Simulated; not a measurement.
# In2Se (model cell, started as cuprite): following an unstable mode, part 2 of 3

Wanted: the energy along a soft mode of In2Se (model cell, started as cuprite) and the structure at the end.

DFT PBEsol, scalar-relativistic, plane waves, PAW.

So far, highest frequency on the path or at a solved wavevector (cm⁻¹): step 2 (phonons on a q mesh) 124. Also lowest frequency on the path (cm⁻¹): step 2 -117.

The structure was built from a prototype and need not be the compound's stable phase.

## (6) Relaxation from the frozen mode

Starting from the lowest point found, all atoms and the cell are let go, so that strain and other modes of the same symmetry can join in.

Input file input.yaml:

```yaml
crystal:
  lattice:
    - [6.6284302234, 0.0, 0.0]
    - [0.0, 6.6284302234, 0.0]
    - [0.0, 0.0, 6.6284302234]
  atoms:
    - { symbol: Se, position: [0.0278726757, 0.0278726757, -0.0278726757] }
    - { symbol: Se, position: [0.5278726757, 0.5278726757, 0.4721273243] }
    - { symbol: In, position: [0.2404146864, 0.2404146864, 0.2622535102] }
    - { symbol: In, position: [0.743082883, 0.743082883, 0.256917117] }
    - { symbol: In, position: [0.7377464898, 0.2404146864, 0.7595853136] }
    - { symbol: In, position: [0.2404146864, 0.7377464898, 0.7595853136] }
kpoints:
  mp_grid: { grid: [6, 6, 6] }
hamiltonian:
  xc: pbesol
scf:
  occupations: { method: methfessel_paxton, width: 0.2 }
output:
  forces: true
  stress: true
  eigenvalues: true
relax:
  adjacent_minimum: "off"
  f_tol: 0.002
  max_steps: 120
  cell: { stress_tol: 0.03 }
```

The run is started by

```bash
dft run input.yaml --threads 8 --pin off --max-ram 14336MiB --backend cpu --events-out ev --progress --plain --runs-dir out
```

Numbers of over 12 decimals in the logs are rounded to 6 here.

The program printed:

```text
[...]
Crystal: 6 atoms, lattice volume = 291.227 Å³
Basis set: ecut = 420 eV, 5695 PW (Γ), exchange–correlation on 90×90×90 points (8 copies of the dense FFT grid, shifted against one another)
Bands: 51, of which v1, the nominal top of the filled ones, is band 42 counted from 1 (41 counted from 0)
Symmetry: 6 space group operations
[...]
k-points: 32 of 216 (time reversal used)
[...]
SCF iter   1: F=—  HF=-32947.360390 eV  |F-HF|=—  |Δ(HF+E_count)|=         —  Δρ=5.76e-3  dr2=2.43e-1  ethr=1.77e-3  ⟨swp⟩=6.9  Hψ=6555  notcnv=0
[...]
SCF iter   9: F=-32947.312401 eV  HF=-32947.312401 eV  |F-HF|=1.56e-8  |Δ(HF+E_count)|=   2.57e-7  S|Δr|=    0.00e0  Δρ=1.36e-6  dr2=9.69e-9  ethr=1.19e-10  ⟨swp⟩=10.3  Hψ=6465  notcnv=0
SCF 1 converged in 9 iterations: F = -32947.312401 eV  dr2 = 9.69e-9
[...]
relax step   1: F+E_penalty+E_count = -32947.31240090 eV  Δ(F+E_penalty+E_count) = +0.000e0 eV  max|allowed force component| = 5.676e-1 eV/Å  Δτ_max = 0.0000 Å  P = +0.470 GPa  Ω = 291.227 Å³  (9 SCF iters, dr2 threshold 1.00e-7 eV, accepted)
Crystal: 6 atoms, lattice volume = 293.448 Å³
Basis set: ecut = 420 eV, 5719 PW (Γ), exchange–correlation on 90×90×90 points (8 copies of the dense FFT grid, shifted against one another)
[...]
SCF iter   8: F=-32947.650389 eV  HF=-32947.650389 eV  |F-HF|=9.69e-8  |Δ(HF+E_count)|=   3.40e-8  S|Δr|=    0.00e0  Δρ=5.44e-6  dr2=8.69e-8  ethr=7.14e-10  ⟨swp⟩=4.4  Hψ=7739  notcnv=0
SCF 2 converged in 8 iterations: F = -32947.650389 eV  dr2 = 8.69e-8
relax step   2: F+E_penalty+E_count = -32947.65038892 eV  Δ(F+E_penalty+E_count) = -3.380e-1 eV  max|allowed force component| = 4.323e-1 eV/Å  Δτ_max = 0.1931 Å  P = -0.293 GPa  Ω = 293.448 Å³  energy of the carried Pulay correction = -2.274e-4 eV  (8 SCF iters, dr2 threshold 6.00e-7 eV, accepted)
Crystal: 6 atoms, lattice volume = 290.189 Å³
Basis set: ecut = 420 eV, 5629 PW (Γ), exchange–correlation on 90×90×90 points (8 copies of the dense FFT grid, shifted against one another)
[...]
SCF iter   8: F=-32947.915032 eV  HF=-32947.915032 eV  |F-HF|=1.43e-7  |Δ(HF+E_count)|=   1.34e-7  S|Δr|=    0.00e0  Δρ=5.97e-6  dr2=9.01e-8  ethr=7.14e-10  ⟨swp⟩=4.5  Hψ=6869  notcnv=0
SCF 3 converged in 8 iterations: F = -32947.915032 eV  dr2 = 9.01e-8
relax step   3: F+E_penalty+E_count = -32947.91503237 eV  Δ(F+E_penalty+E_count) = -2.646e-1 eV  max|allowed force component| = 4.060e-1 eV/Å  Δτ_max = 0.1952 Å  P = -0.704 GPa  Ω = 290.189 Å³  energy of the carried Pulay correction = +1.074e-4 eV  (8 SCF iters, dr2 threshold 6.00e-7 eV, accepted)
[... from here on, the SCF cycles and remarks between the steps are left out ...]
relax step   4: F+E_penalty+E_count = -32948.18744389 eV  Δ(F+E_penalty+E_count) = -2.724e-1 eV  max|allowed force component| = 3.555e-1 eV/Å  Δτ_max = 0.1949 Å  P = -1.105 GPa  Ω = 283.759 Å³  energy of the carried Pulay correction = +7.863e-4 eV  (8 SCF iters, dr2 threshold 6.00e-7 eV, accepted)
relax step   5: F+E_penalty+E_count = -32948.47119184 eV  Δ(F+E_penalty+E_count) = -2.837e-1 eV  max|allowed force component| = 2.889e-1 eV/Å  Δτ_max = 0.1950 Å  P = -1.434 GPa  Ω = 273.518 Å³  energy of the carried Pulay correction = +1.922e-3 eV  (8 SCF iters, dr2 threshold 6.00e-7 eV, accepted)
relax step   6: F+E_penalty+E_count = -32948.77237122 eV  Δ(F+E_penalty+E_count) = -3.012e-1 eV  max|allowed force component| = 2.125e-1 eV/Å  Δτ_max = 0.1901 Å  P = -1.660 GPa  Ω = 258.999 Å³  energy of the carried Pulay correction = +3.660e-3 eV  (7 SCF iters, dr2 threshold 6.00e-7 eV, accepted)
relax step   7: F+E_penalty+E_count = -32949.13488528 eV  Δ(F+E_penalty+E_count) = -3.625e-1 eV  max|allowed force component| = 1.486e-1 eV/Å  Δτ_max = 0.1926 Å  P = -1.767 GPa  Ω = 237.913 Å³  energy of the carried Pulay correction = +6.495e-3 eV  (9 SCF iters, dr2 threshold 6.00e-7 eV, accepted)
relax step   8: F+E_penalty+E_count = -32949.56230884 eV  Δ(F+E_penalty+E_count) = -4.274e-1 eV  max|allowed force component| = 1.635e-1 eV/Å  Δτ_max = 0.1419 Å  P = -1.685 GPa  Ω = 211.278 Å³  energy of the carried Pulay correction = +1.074e-2 eV  (8 SCF iters, dr2 threshold 6.00e-7 eV, accepted)
relax step   9: F+E_penalty+E_count = -32949.95259300 eV  Δ(F+E_penalty+E_count) = -3.903e-1 eV  max|allowed force component| = 1.745e-1 eV/Å  Δτ_max = 0.1555 Å  P = -1.237 GPa  Ω = 186.022 Å³  energy of the carried Pulay correction = +1.568e-2 eV  (9 SCF iters, dr2 threshold 6.00e-7 eV, accepted)
relax step  10: F+E_penalty+E_count = -32950.10268439 eV  Δ(F+E_penalty+E_count) = -1.501e-1 eV  max|allowed force component| = 1.530e-1 eV/Å  Δτ_max = 0.1939 Å  P = +1.444 GPa  Ω = 162.085 Å³  energy of the carried Pulay correction = +2.151e-2 eV  (9 SCF iters, dr2 threshold 6.00e-7 eV, accepted)
relax step  11: F+E_penalty+E_count = -32950.25382892 eV  Δ(F+E_penalty+E_count) = -1.511e-1 eV  max|allowed force component| = 2.282e-1 eV/Å  Δτ_max = 0.1966 Å  P = -0.222 GPa  Ω = 168.326 Å³  energy of the carried Pulay correction = +1.986e-2 eV  (8 SCF iters, dr2 threshold 6.00e-7 eV, accepted)
relax step  12: F+E_penalty+E_count = -32950.33185362 eV  Δ(F+E_penalty+E_count) = -7.802e-2 eV  max|allowed force component| = 5.236e-1 eV/Å  Δτ_max = 0.1978 Å  P = +0.945 GPa  Ω = 165.977 Å³  energy of the carried Pulay correction = +2.047e-2 eV  (8 SCF iters, dr2 threshold 6.00e-7 eV, accepted)
relax step  13: F+E_penalty+E_count = -32950.60143106 eV  Δ(F+E_penalty+E_count) = -2.696e-1 eV  max|allowed force component| = 1.818e-1 eV/Å  Δτ_max = 0.1938 Å  P = +0.378 GPa  Ω = 165.142 Å³  energy of the carried Pulay correction = +2.069e-2 eV  (8 SCF iters, dr2 threshold 6.00e-7 eV, accepted)
relax step  14: F+E_penalty+E_count = -32950.75152340 eV  Δ(F+E_penalty+E_count) = -1.501e-1 eV  max|allowed force component| = 2.179e-1 eV/Å  Δτ_max = 0.1948 Å  P = +0.842 GPa  Ω = 163.195 Å³  energy of the carried Pulay correction = +2.121e-2 eV  (8 SCF iters, dr2 threshold 6.00e-7 eV, accepted)
relax step  15: F+E_penalty+E_count = -32950.73044511 eV  Δ(F+E_penalty+E_count) = +2.108e-2 eV  max|allowed force component| = 6.127e-1 eV/Å  Δτ_max = 0.1947 Å  P = +0.065 GPa  Ω = 164.426 Å³  energy of the carried Pulay correction = +2.088e-2 eV  (9 SCF iters, dr2 threshold 6.00e-7 eV, rejected (line search))
relax step  16: F+E_penalty+E_count = -32950.82968864 eV  Δ(F+E_penalty+E_count) = -7.817e-2 eV  max|allowed force component| = 1.095e-1 eV/Å  Δτ_max = 0.0942 Å  P = +0.319 GPa  Ω = 165.998 Å³  energy of the carried Pulay correction = +2.046e-2 eV  (14 SCF iters, accepted)
relax step  17: F+E_penalty+E_count = -32950.86209233 eV  Δ(F+E_penalty+E_count) = -3.240e-2 eV  max|allowed force component| = 6.960e-2 eV/Å  Δτ_max = 0.1000 Å  P = +0.319 GPa  Ω = 167.699 Å³  energy of the carried Pulay correction = +2.002e-2 eV  (6 SCF iters, dr2 threshold 6.00e-7 eV, accepted)
relax step  18: F+E_penalty+E_count = -32950.88331268 eV  Δ(F+E_penalty+E_count) = -2.122e-2 eV  max|allowed force component| = 1.281e-2 eV/Å  Δτ_max = 0.1491 Å  P = -0.082 GPa  Ω = 172.624 Å³  energy of the carried Pulay correction = +1.878e-2 eV  (6 SCF iters, dr2 threshold 6.00e-7 eV, accepted)
relax step  19: F+E_penalty+E_count = -32950.88356095 eV  Δ(F+E_penalty+E_count) = -2.483e-4 eV  max|allowed force component| = 9.581e-3 eV/Å  Δτ_max = 0.0060 Å  P = +0.097 GPa  Ω = 171.639 Å³  energy of the carried Pulay correction = +1.902e-2 eV  (6 SCF iters, dr2 threshold 2.09e-8 eV, accepted)
relax step  20: F+E_penalty+E_count = -32950.88361242 eV  Δ(F+E_penalty+E_count) = -5.146e-5 eV  max|allowed force component| = 2.185e-3 eV/Å  Δτ_max = 0.0029 Å  P = +0.001 GPa  Ω = 172.101 Å³  energy of the carried Pulay correction = +1.891e-2 eV  (5 SCF iters, dr2 threshold 3.63e-8 eV, accepted)
relax step  21: F+E_penalty+E_count = -32950.88360442 eV  Δ(F+E_penalty+E_count) = +8.000e-6 eV  max|allowed force component| = 6.921e-4 eV/Å  Δτ_max = 0.0010 Å  P = -0.000 GPa  Ω = 172.140 Å³  energy of the carried Pulay correction = +1.890e-2 eV  (6 SCF iters, dr2 threshold 2.98e-10 eV, accepted)
relax step  22: F+E_penalty+E_count = -32950.88394757 eV  Δ(F+E_penalty+E_count) = -3.432e-4 eV  max|allowed force component| = 1.248e-3 eV/Å  Δτ_max = 0.0000 Å  P = +0.028 GPa  Ω = 172.140 Å³  stress off target by 1.53e-1 GPa  SCF on the basis re-selected at this cell (its energy is not comparable with the rows above)  (7 SCF iters)
relax step  23: F+E_penalty+E_count = -32950.88431410 eV  Δ(F+E_penalty+E_count) = -3.665e-4 eV  max|allowed force component| = 2.443e-3 eV/Å  Δτ_max = 0.0103 Å  P = +0.020 GPa  Ω = 172.426 Å³  energy of the carried Pulay correction = -5.394e-5 eV  (6 SCF iters, dr2 threshold 5.85e-8 eV, accepted)
relax step  24: F+E_penalty+E_count = -32950.88430920 eV  Δ(F+E_penalty+E_count) = +4.899e-6 eV  max|allowed force component| = 5.030e-4 eV/Å  Δτ_max = 0.0032 Å  P = +0.002 GPa  Ω = 172.623 Å³  energy of the carried Pulay correction = -9.021e-5 eV  (5 SCF iters, dr2 threshold 4.05e-9 eV, accepted)
[...]
SCF iter   6: F=-32950.884407 eV  HF=-32950.884407 eV  |F-HF|=7.28e-12  |Δ(HF+E_count)|=  2.91e-11  S|Δr|=    0.00e0  Δρ=2.20e-8  dr2=1.10e-12  ethr=1.00e-12  ⟨swp⟩=6.5  Hψ=7105  notcnv=0
SCF 25 converged in 6 iterations: F = -32950.884407 eV  dr2 = 1.10e-12
relax step  25: F+E_penalty+E_count = -32950.88440666 eV  Δ(F+E_penalty+E_count) = -9.746e-5 eV  max|allowed force component| = 4.923e-4 eV/Å  Δτ_max = 0.0000 Å  P = +0.002 GPa  Ω = 172.623 Å³  stress off target by 5.76e-3 GPa  SCF on the basis re-selected at this cell (its energy is not comparable with the rows above)  (6 SCF iters)
[...]
SCF converged after 6 iterations
[...]
Free energy (F): -32950.884407 eV
[...]
Internal energy: -32950.879026 eV  (E = F + TS)
E sigma→0 (E₀):  -32950.883061 eV
Entropy (-TS):   -0.005381 eV (-0.897 meV/atom)
Fermi energy:    8.141949 eV
[...]
--- Forces (eV/Å), atoms counted from 1 ---
  atom   1  Se    -0.00049217    -0.00049217     0.00049217
  atom   2  Se     0.00024684     0.00024684    -0.00024684
  atom   3  In     0.00012193     0.00012193    -0.00018211
  atom   4  In    -0.00018013    -0.00018013     0.00018013
  atom   5  In     0.00018211     0.00012193    -0.00012193
  atom   6  In     0.00012193     0.00018211    -0.00012193
  max |Σ_I F_I| component: 5.22e-7 eV/Å
--- Stress (GPa, compression-positive) ---
        0.002375       0.001694      -0.001694
        0.001694       0.002375      -0.001694
       -0.001694      -0.001694       0.002375
  P = ⅓ Tr σ = 0.0024 GPa (0.024 kbar)
--- Band table (eV; the first three rows and the last of 32) ---
  k-point 0: bands = [... 38 lower, 4.3629, 6.2510, 6.2510, 6.2753, 8.0588, 8.0588, 9.9443, 11.4062, ... 5 higher]
  k-point 1: bands = [... 38 lower, 5.0472, 5.8637, 6.1806, 7.1516, 8.0352, 8.2998, 9.7188, 11.4045, ... 5 higher]
  k-point 2: bands = [... 38 lower, 5.4567, 6.2653, 6.2772, 7.6263, 8.6081, 8.8795, 9.7415, 11.1714, ... 5 higher]
  k-point 31: bands = [... 38 lower, 5.4201, 6.4672, 6.8779, 6.8779, 9.0699, 9.0699, 9.2412, 10.8345, ... 5 higher]
--- Relaxed structure (23 steps of the walk, 22 accepted, 2 SCFs on fresh bases) ---
  F+E_penalty+E_count = -32950.88440666 eV   max|allowed force component| = 4.923e-4 eV/Å   (the final SCF, on the basis selected at the relaxed cell)
  cell:  # Å, volume = 172.6226 Å³
    - [5.725362, 0.995668, -0.995668]
    - [0.995668, 5.725362, -0.995668]
    - [-0.995668, -0.995668, 5.725362]
  atoms:
    - { symbol: Se, position: [0.226081, 0.226081, -0.226081] }
    - { symbol: Se, position: [0.497817, 0.497817, 0.502183] }
    - { symbol: In, position: [0.180656, 0.180656, 0.273101] }
    - { symbol: In, position: [0.705295, 0.705295, 0.294705] }
    - { symbol: In, position: [0.726899, 0.180656, 0.819344] }
    - { symbol: In, position: [0.180656, 0.726899, 0.819344] }
```

Wall time 2.3 min (8 threads of Arm Neoverse V2, shared host); peak memory 1.2 GiB; 17 min of CPU time.

Step by step (22 of 25):

```
step  energy less that of the first step (eV)  largest force component (eV/Å)  pressure (GPa)  volume (Å³)
   1                                   0.0000                          0.5676            0.47       291.23
   2                                  -0.3380                          0.4323           -0.29       293.45
   3                                  -0.6026                          0.4060           -0.70       290.19
   4                                  -0.8750                          0.3555           -1.10       283.76
   6                                  -1.4600                          0.2125           -1.66       259.00
   7                                  -1.8225                          0.1486           -1.77       237.91
   8                                  -2.2499                          0.1635           -1.69       211.28
   9                                  -2.6402                          0.1745           -1.24       186.02
  10                                  -2.7903                          0.1530            1.44       162.09
  11                                  -2.9414                          0.2282           -0.22       168.33
  12                                  -3.0195                          0.5236            0.95       165.98
  14                                  -3.4391                          0.2179            0.84       163.20
  15                                  -3.4180                          0.6127            0.07       164.43
  16                                  -3.5173                          0.1095            0.32       166.00
  17                                  -3.5497                          0.0696            0.32       167.70
  18                                  -3.5709                          0.0128           -0.08       172.62
  19                                  -3.5712                          0.0096            0.10       171.64
  20                                  -3.5712                          0.0022            0.00       172.10
 22*                                  -3.5715                          0.0012            0.03       172.14
  23                                  -3.5719                          0.0024            0.02       172.43
  24                                  -3.5719                          0.0005            0.00       172.62
 25*                                  -3.5720                          0.0005            0.00       172.62
```

Relaxation steps marked * repeat the geometry before them on a plane-wave basis chosen anew for their cell, so energy and pressure can jump there. Other such steps can lie between the rows shown. Relaxation step 15 was tried and not accepted.

Forces are held to the 6 operations that the run works with; a distortion that breaks them can't arise in this run.

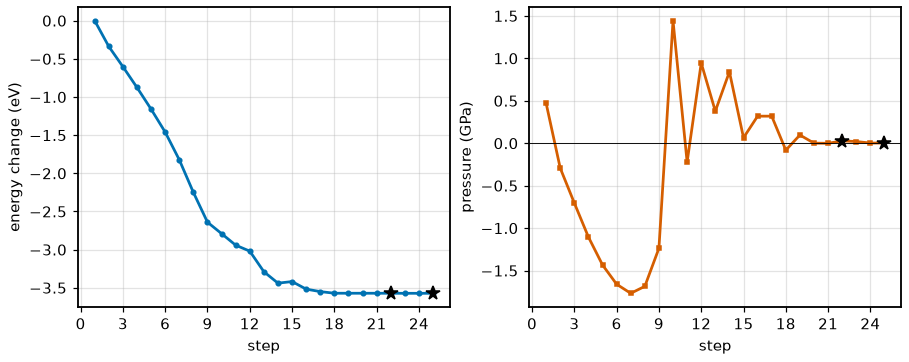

Energy and pressure along the relaxation. Stars mark steps on a basis chosen anew.

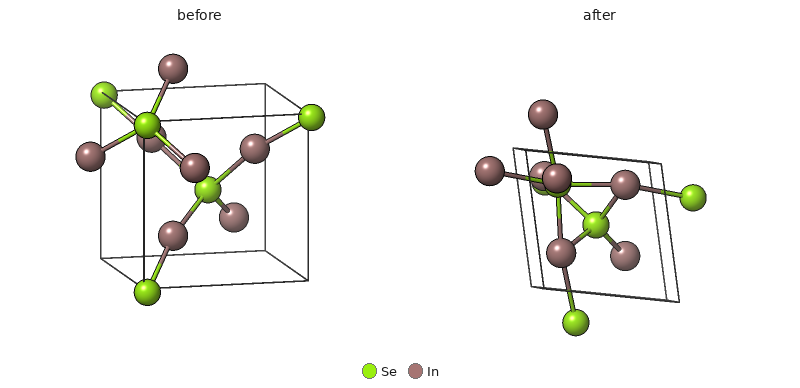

The structure before and after the relaxation, drawn at the same scale.

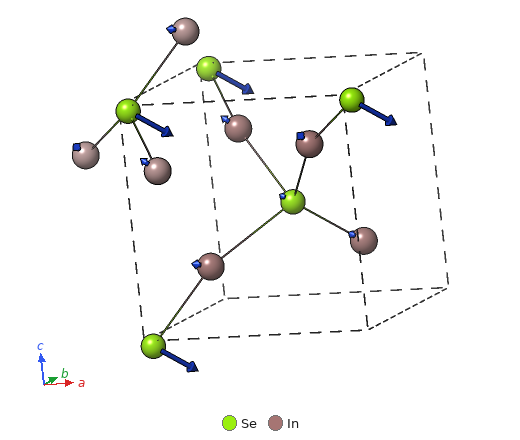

Displacements in the relaxation, scaled, measured against the changing cell; the longest in the cell stands for 2.65 Å. Some periodic images of atoms are drawn too.

```
     cell as run  before   after   change
           a (Å)   6.628   5.896  -11.1 %
           b (Å)   6.628   5.896  -11.1 %
           c (Å)   6.628   5.896  -11.1 %
           α (°)   90.00  110.88  +23.2 %
           β (°)   90.00  110.88  +23.2 %
           γ (°)   90.00   69.12  -23.2 %
volume (Å³/atom)   48.54   28.77  -40.7 %
```

The atoms that moved most (Å, as changes of fractional coordinates times the final cell):

```
atom      dx      dy      dz  length
 Se1   1.530   1.530  -1.530   2.649
 In5  -0.181  -0.412   0.412   0.611
 In6  -0.412  -0.181   0.412   0.611
 In3  -0.412  -0.412   0.181   0.611
 In4  -0.292  -0.292   0.292   0.505
 Se2  -0.232  -0.232   0.232   0.402
```

Final coordinates:

```xyz
6
Lattice="5.7254 0.9957 -0.9957 0.9957 5.7254 -0.9957 -0.9957 -0.9957 5.7254" Properties=species:S:1:pos:R:3 pbc="T T T"
Se    1.7446    1.7446   -1.7446
Se    2.8458    2.8458    1.8839
In    0.9423    0.9423    1.2039
In    4.4469    4.4469    0.2828
In    3.5258    0.9423    3.7874
In    0.9423    3.5258    3.7874
```

Numbers from this step:

```yaml
pressure: 0.002375 GPa
volume_per_atom: 28.77 Å³
gap_on_the_k_mesh: 0 eV
```

The distorted start has space group R3m; the relaxation ends in R3m.

## (7) The new phase in its own primitive cell

The relaxed structure is symmetrised, reduced to its primitive cell and relaxed tightly, as its phonons need.

Input file input.yaml:

```yaml
crystal:
  lattice:
    - [3.3443989922, 1.9308896584, 4.4552373004]
    - [-3.3443989922, 1.9308896584, 4.4552373004]
    - [0.0, -3.8617793168, 4.4552373004]
  atoms:
    - { symbol: Se, position: [0.2260807551, 0.2260807551, 0.2260807551] }
    - { symbol: Se, position: [0.497816658, 0.497816658, 0.497816658] }
    - { symbol: In, position: [0.1806563498, 0.7268991616, 0.1806563498] }
    - { symbol: In, position: [0.7052948226, 0.7052948226, 0.7052948226] }
    - { symbol: In, position: [0.7268991616, 0.1806563498, 0.1806563498] }
    - { symbol: In, position: [0.1806563498, 0.1806563498, 0.7268991616] }
kpoints:
  mp_grid: { grid: [9, 9, 9] }
hamiltonian:
  xc: pbesol
scf:
  occupations: { method: methfessel_paxton, width: 0.2 }
output:
  forces: true
  stress: true
  eigenvalues: true
relax:
  adjacent_minimum: "off"
  f_tol: 0.001
  max_steps: 60
  cell: { stress_tol: 0.01 }
```

The program printed:

```text
[...]
Crystal: 6 atoms, lattice volume = 172.623 Å³
Basis set: ecut = 420 eV, 3351 PW (Γ), exchange–correlation on 80×80×80 points (8 copies of the dense FFT grid, shifted against one another)
Bands: 51, of which v1, the nominal top of the filled ones, is band 42 counted from 1 (41 counted from 0)
Symmetry: 6 space group operations
[...]
k-points: 85 of 729 (time reversal used)
[...]
- [3.346105, 1.931875, 4.475341]
    - [-3.346105, 1.931875, 4.475341]
    - [0, -3.863750, 4.475341]
  atoms:
    - { symbol: Se, position: [0.227385, 0.227385, 0.227385] }
    - { symbol: Se, position: [0.496967, 0.496967, 0.496967] }
    - { symbol: In, position: [0.180737, 0.727523, 0.180737] }
    - { symbol: In, position: [0.704056, 0.704056, 0.704056] }
    - { symbol: In, position: [0.727523, 0.180737, 0.180737] }
    - { symbol: In, position: [0.180737, 0.180737, 0.727523] }
[key lines of the parts left out:]
SCF converged after 7 iterations
Free energy (F): -32950.877523 eV
Fermi energy:    8.055361 eV
P = ⅓ Tr σ = 0.0001 GPa (0.001 kbar)
```

Elapsed: 49 s, on 8 threads; peak memory 1 GiB.

Relaxation path:

```
step  energy less that of the first step (eV)  largest force component (eV/Å)  pressure (GPa)  volume (Å³)
   1                                   0.0000                          0.0323            0.06       172.62
   2                                  -0.0004                          0.0086            0.03       173.31
   3                                  -0.0005                          0.0028           -0.01       173.61
   4                                  -0.0005                          0.0035            0.00       173.58
   5                                  -0.0005                          0.0004            0.00       173.58
  6*                                  -0.0007                          0.0004            0.00       173.58
```

Relaxation steps marked * repeat the geometry before them on a plane-wave basis chosen anew for their cell, so energy and pressure can jump there.

The run keeps the 6 symmetry operations that it works with, so distortions that break them were not tested.

```
conventional cell, symmetrised  before   after  change
                         a (Å)   6.689   6.692  +0.1 %
                         b (Å)   6.689   6.692  +0.1 %
                         c (Å)  13.366  13.426  +0.5 %
              volume (Å³/atom)   28.77   28.93  +0.6 %
```

The atoms that moved most (Å, as changes of fractional coordinates times the final cell):

```
atom     dx     dy      dz  length
 Se1  0.000  0.000   0.018   0.018
 In4  0.000  0.000  -0.017   0.017
 Se2  0.000  0.000  -0.011   0.011
```

The relaxed structure:

```xyz
6
Lattice="3.3461 1.9319 4.4753 -3.3461 1.9319 4.4753 0.0000 -3.8637 4.4753" Properties=species:S:1:pos:R:3 pbc="T T T"
Se    0.0000    0.0000    3.0529
Se    0.0000    0.0000    6.6723
In   -1.8296    1.0563    4.8736
In    0.0000    0.0000    9.4527
In    1.8296    1.0563    4.8736
In    0.0000   -2.1126    4.8736
```

This step gave:

| Property | Result |
| --- | --- |
| pressure | 8.20e-5 GPa |
| volume per atom | 28.93 Å³ |

The largest force component left is 0.38 meV/Å and the pressure is 0.000 GPa, within the tolerances set. The cell now holds 28.93 Å³/atom.

(Continued in part 3 of 3.)

[Logs are printed without paths, hosts, clocks, repeated set-up lines and the standing remarks that a program may print on its own settings, such as how far it seeks lower states.]

[Hosts, paths, dates, database ids (printed as entryN), source tags and the programs' standing remarks are cut or masked in the printed files.]
